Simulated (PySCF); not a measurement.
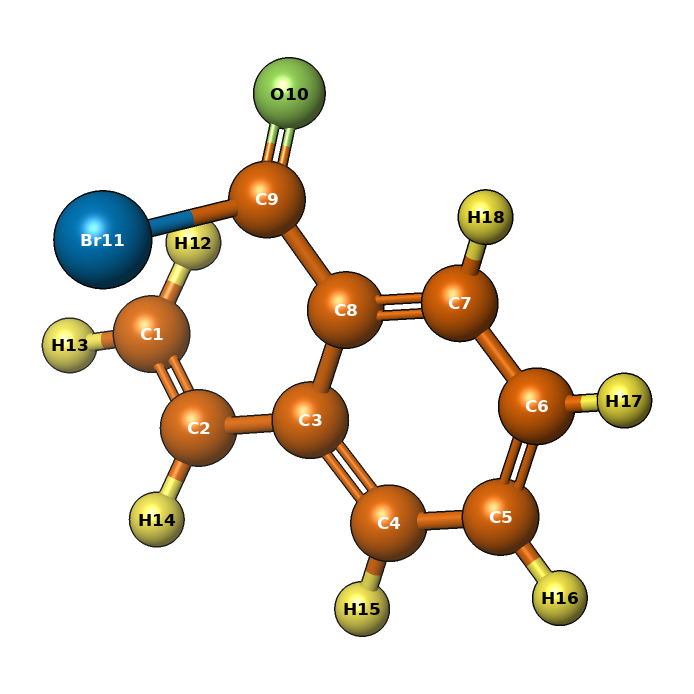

The geometry was computed by an optimisation with GFN2-xTB. No frequency run is at hand to confirm it as a minimum. Electric field gradients from the ground-state density, PBE0/pcSseg-1 (PySCF 2.14.0), non-relativistic apart from any core potentials.

Give the largest field-gradient component, the quadrupole coupling constant and the asymmetry for 17O at O10 (Q = −25.6 mb), 79Br at Br11 (Q = 313 mb), 2H at H12 (Q = 2.86 mb), 2H at H13 (Q = 2.86 mb), 2H at H14 (Q = 2.86 mb), 2H at H15 (Q = 2.86 mb).

```csv
atom,V_zz (a.u.),e²qQ/h (MHz),η
O10,−1.495,8.99,0.49
Br11,6.553,482.0,0.18
H12,0.329,0.221,0.06
H13,0.337,0.227,0.04
H14,0.323,0.217,0.07
H15,0.325,0.218,0.07
```

The geometry is semi-empirical. Around Br such bond lengths and angles can be off by a tenth of an ångström or more and by several degrees, and values that hang on the shape move with them.

The PBE0/pcSseg-1 NMR shielding run behind this (18 atoms in its input) took 56 s (wall time) on one thread of Arm Neoverse V2, with a peak memory of 1.2 GiB. The host was shared, so the time is rough.
